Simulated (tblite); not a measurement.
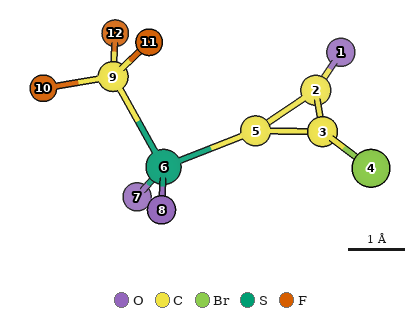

The input geometry (ball-and-stick view, seen at a tilt; atoms are numbered from 1 in the order of the input). Bond lengths as drawn: Br–C 1.82 Å, C–C 1.36 to 1.45 Å, C–F 1.32 to 1.33 Å, C–O 1.17 Å, C–S 1.78 to 1.89 Å and O–S 1.42 Å.

Run report: C4BrF3O3S, frequency calculation

C4BrF3O3S, computed with GFN2-xTB harmonic vibrations, gas phase (tblite 0.8.0).

It belongs to a series of runs on one base structure; here: H replaced by Br.

### Input
```
{"job": {"kind": "ir", "xc": "GFN2-xTB", "basis": "xTB"}, "charge": 0, "multiplicity": 1}
O      2.621146     1.612546    -0.823675
C      2.027803     0.628403    -0.578997
C      1.970810    -0.748802    -0.119413
Br     2.657656    -2.318905     0.494701
C      0.813452    -0.143352    -0.483653
S     -0.932038    -0.496485    -0.605253
O     -1.448189    -0.029554    -1.843323
O     -1.147039    -1.838919    -0.185961
C     -1.550169     0.634453     0.775441
F     -2.831742     0.444997     1.019457
F     -0.843317     0.352717     1.868746
F     -1.337174     1.902215     0.455902
```

The first line tells a small driver script what to run in tblite; the rest is the geometry in Å.

Run on 1 CPU thread, shared host.

Command:
```bash
OMP_NUM_THREADS=1 python <driver script> task.json out
```

### The program's output
```
mode    cm-1     km/mol
  1      -4.5      0.09
  2      23.9      0.05
  3      42.7      1.28
  4      54.8      2.30
  5     122.1      7.72
  6     125.0      6.01
  7     151.7      5.93
  8     218.5      1.09
  9     238.5      0.38
 10     282.3      2.01
 11     315.0     12.49
 12     328.8     21.97
 13     393.0     24.15
 14     463.5     40.70
 15     472.0      6.44
 16     491.4     58.77
 17     501.2    142.54
 18     512.8     50.57
 19     547.5     94.43
 20     576.4    205.92
 21     671.1     25.23
 22     968.5      4.39
 23    1008.5     46.60
 24    1061.4    212.15
 25    1115.9    191.74
 26    1143.5     57.13
 27    1169.8    411.16
 28    1316.6    458.55
 29    1608.9    283.21
 30    2101.1    972.42
```

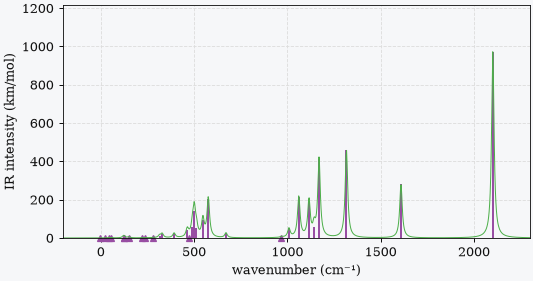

Harmonic infrared spectrum, unscaled: sticks (degenerate modes added up, dark ones marked on the axis) with a Lorentzian envelope of 16 cm⁻¹ full width, scaled to the tallest stick. 30 modes from 4i to 2101 cm⁻¹, none imaginary beyond the noise of the force constants (under 8i cm⁻¹). The strongest line is at 2101 cm⁻¹ (972 km/mol).

### Key numbers

| quantity | value |
| --- | --- |
| outcome | converged |
| total energy | −1146.6169 eV |
| zero-point energy | 25.7700 kcal/mol |
| peak memory | 0.18 GiB |

Timing: the GFN2-xTB harmonic vibrations run behind this (12 atoms in its input) took 0.48 s (wall time) on one thread of Arm Neoverse V2. The machine was shared with other jobs.
